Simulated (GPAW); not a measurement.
# Eigenchannels: one W atom in a B chain

The transmission of one W atom in a B chain is taken apart here into eigenchannels, independent ways through the junction (PBE in GPAW, DZP basis). They are numbered by size at each energy, so that one number can stand for different waves at different energies. The atoms stand where they were built, without relaxation. Spin–orbit coupling is left out. Both spins are treated alike.

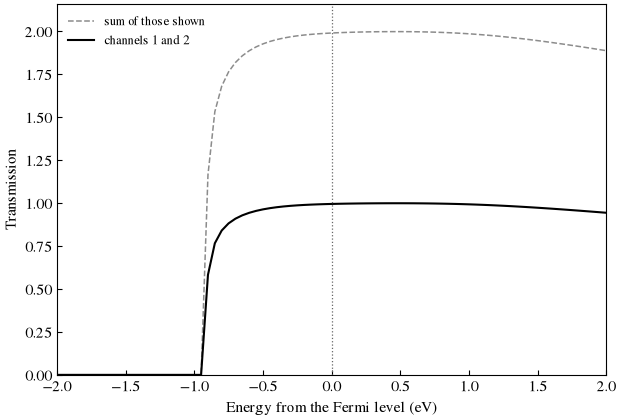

At the Fermi level channel 1, channel 2 and channel 3 pass 1.00, 1.00 and 0.00 of an electron wave for each spin. In this window channel 2 passes more than a tenth only from −0.90 eV on. The leads are straight, evenly spaced chains, which a free chain of such atoms needn't be.

Values given without a source come from calculations.

Measured cost: 40 s on 1 thread of Arm Neoverse V2, shared host (GPAW, transmission, PBE, LCAO, B12W, 13 atoms, k-mesh 1×1×4, basis dzp, transverse mesh 1×1).
